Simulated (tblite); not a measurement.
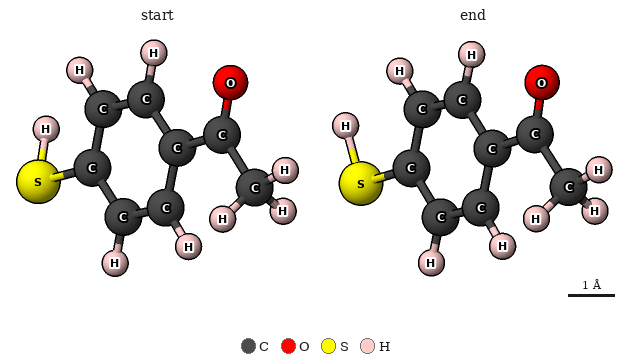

The structure of C$_{8}$H$_{8}$OS before (left) and after (right) a relaxation, at one scale.

Style: ball-and-stick. Shown from a free direction.

These are results of GFN2-xTB geometry optimisation, gas phase (tblite 0.8.0), not measurements. 

What changed between the two?

The atom that moves furthest after the best rigid fit is an H atom (0.49 Å). By element the largest moves are H 0.49 Å, S 0.19 Å, C 0.11 Å, O 0.09 Å. Some distances before and after: C–C 1.407 → 1.377 Å, C–S 1.786 → 1.761 Å, C–C 1.416 → 1.396 Å, C–H 1.102 → 1.087 Å. Among the angles between lasting bonds that change: H–C–H 106.8° → 109.3°, H–C–H 111.0° → 108.8°, O–C–C 119.3° → 121.3°. Groups turn about C–S by about 30°. Over 55 geometry steps the energy falls by 11.5 kJ/mol. Cost: 0.49 s on 1 thread of Arm Neoverse V1, with other jobs on the host.
